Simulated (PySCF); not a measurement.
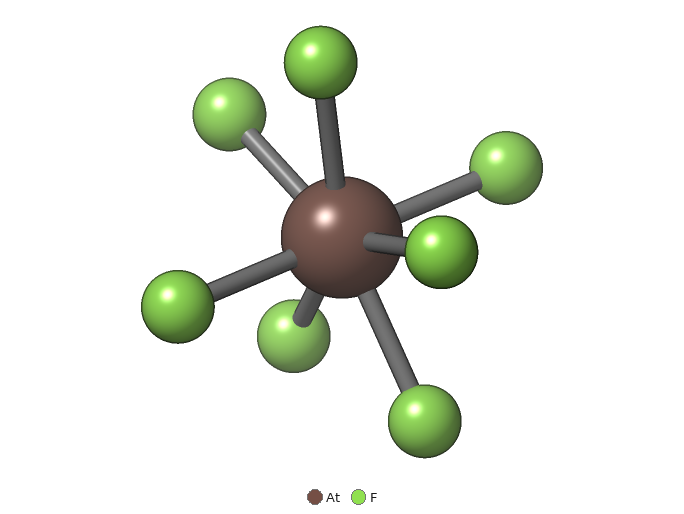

The picture shows a molecular structure as a ball-and-stick model.

Computed geometry: PBE0/def2-SVP with core potentials optimisation.

What is the molecular formula?

AtF7, 8 atoms: 1 astatine and 7 fluorine.

Which point group does it belong to?

D5h.

Timing: the calculation behind this (8 atoms in its input) took 56 s of wall time on 4 threads (processor not recorded).
